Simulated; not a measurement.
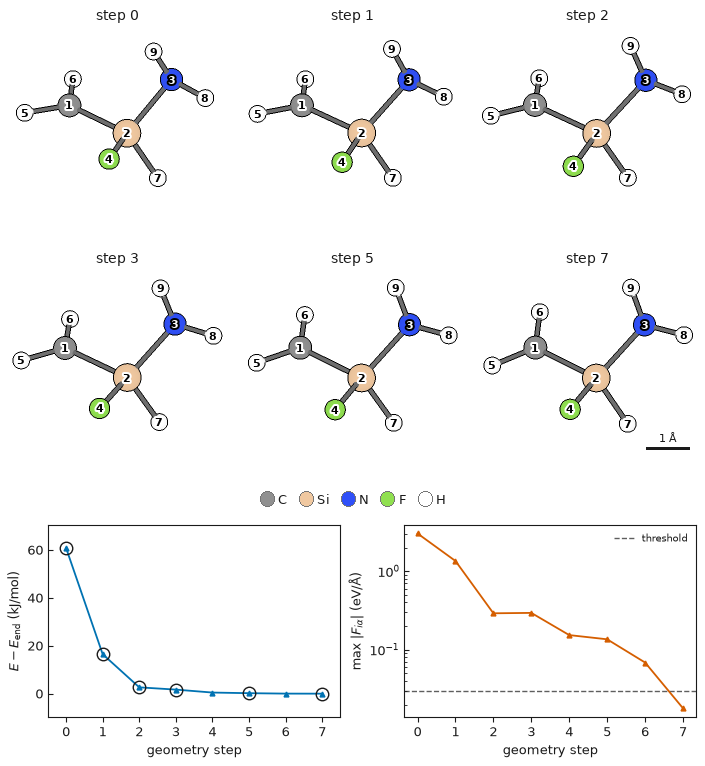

Frames of a relaxation of CH$_{5}$FNSi (multiplicity 2) (coarse preliminary run), marked on the history of the run. A ball-and-stick model, seen at a tilt.

The start comes from a force field.

Theory: UKS PBE-D4/def2-SVP. Settings: force threshold 0.03 eV/Å; at most 200 steps.

Describe the path.

H5 moves most after the best rigid fit: 0.38 Å. Largest moves by element: H 0.38 Å, F 0.27 Å, N 0.11 Å, C 0.10 Å, Si 0.09 Å. Near-neighbour distances that change, for instance: C1–Si2 1.721 → 1.849 Å, Si2–F4 1.572 → 1.652 Å, N3–H9 0.977 → 1.023 Å, Si2–N3 1.683 → 1.726 Å. Among the angles between lasting bonds that change: Si2–N3–H8 105.3° → 119.5°, N3–Si2–F4 106.0° → 114.7°, Si2–N3–H9 111.3° → 119.7°. Among other motions, groups turn about C1–Si2 by about 20°. Over 7 geometry steps the energy falls by 60.8 kJ/mol. The largest force component goes from 3 to 0.018 eV/Å. The run took 12 s on 4 threads of Arm Neoverse V1, with other jobs on the host. From step 0 to 1: H9 moves most (0.11 Å), energy −44.3 kJ/mol. From step 1 to 2: F4 moves most (0.13 Å), energy −13.8 kJ/mol. From step 2 to 3: F4 moves most (0.10 Å), energy −0.95 kJ/mol. From step 3 to 5: H6 moves most (0.13 Å), energy −1.49 kJ/mol. From step 5 to 7: H5 moves most (0.11 Å), energy −0.20 kJ/mol.

```
step  E − E(0), kJ/mol  largest force component, eV/Å
   0              0.00                         3.0196
   1            -44.32                         1.3476
   2            -58.14                         0.2906
   3            -59.09                         0.2940
   4            -60.32                         0.1533
   5            -60.58                         0.1355
   6            -60.76                         0.0686
   7            -60.78                         0.0179
```
